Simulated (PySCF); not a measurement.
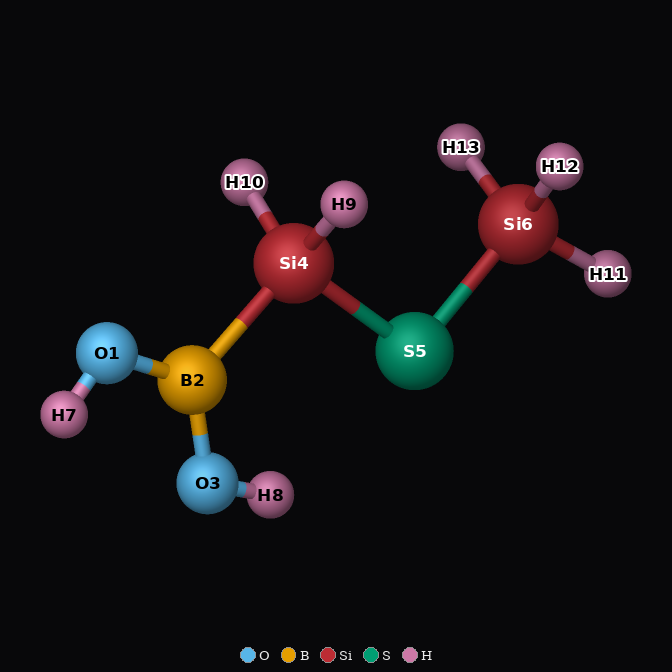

The computed structure is the end point of a PBE0-D3(BJ)/def2-SVP optimisation. No frequency run is at hand to confirm it as a minimum. Method: B3LYP/def2-TZVP indirect spin-spin coupling, non-relativistic, gas phase (PySCF 2.14.0). Isotopes: 11B, 1H, 17O, 33S, 29Si.

Give the spin–spin coupling constants of these pairs, with the number of bonds between them: O1/B2, B2/Si4, Si4/H10, Si4/H9, S5/Si6, Si6/H11, B2/S5, B2/H10, B2/H8, Si4/H13, Si6/H9.

| pair | bonds apart | J (Hz) |
| --- | --- | --- |
| O1, B2 | 1 | 0.9 |
| B2, Si4 | 1 | −119.5 |
| Si4, H10 | 1 | −171.2 |
| Si4, H9 | 1 | −172.3 |
| S5, Si6 | 1 | 20.0 |
| Si6, H11 | 1 | −186.9 |
| B2, S5 | 2 | 5.8 |
| B2, H10 | 2 | 6.2 |
| B2, H8 | 2 | −2.4 |
| Si4, H13 | 3 | −1.7 |
| Si6, H9 | 3 | −2.5 |

Run time: the B3LYP/def2-TZVP indirect spin-spin coupling run behind this (13 atoms in its input) took 43 s of wall time on one thread (processor not recorded).
